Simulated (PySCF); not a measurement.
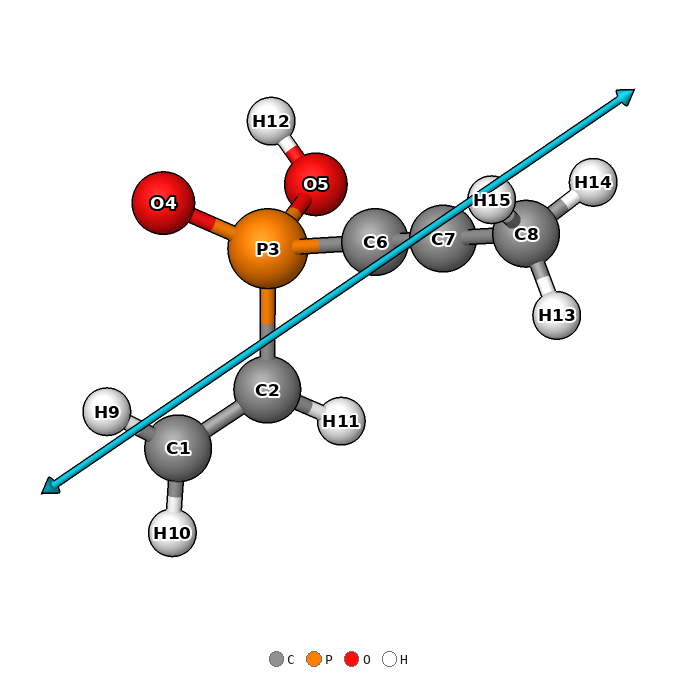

The double arrow shows the direction of the transition dipole to excited singlet state 6 (its length means nothing). Computed geometry: GFN2-xTB optimisation. No frequency run is at hand to confirm it as a minimum. Properties computed with TDDFT CAM-B3LYP/def2-SVPD, vertical, gas phase, core orbitals frozen in the response (PySCF 2.14.0).

> How is the transition polarised?

Close to the long direction C1···C8.

> Where does the transition lie, and how strong is it?

7.33 eV (169 nm), oscillator strength 0.43, of mixed character, with the largest part HOMO−1 → LUMO (weight 0.29); transition dipole 3.95 D.

The geometry is semi-empirical. Around P such bond lengths and angles can be off by a tenth of an ångström or more and by several degrees, and values that hang on the shape move with them.

Cost: the TDDFT CAM-B3LYP/def2-SVPD run behind this (15 atoms in its input) took 2.1 min of wall time on one thread (processor not recorded).
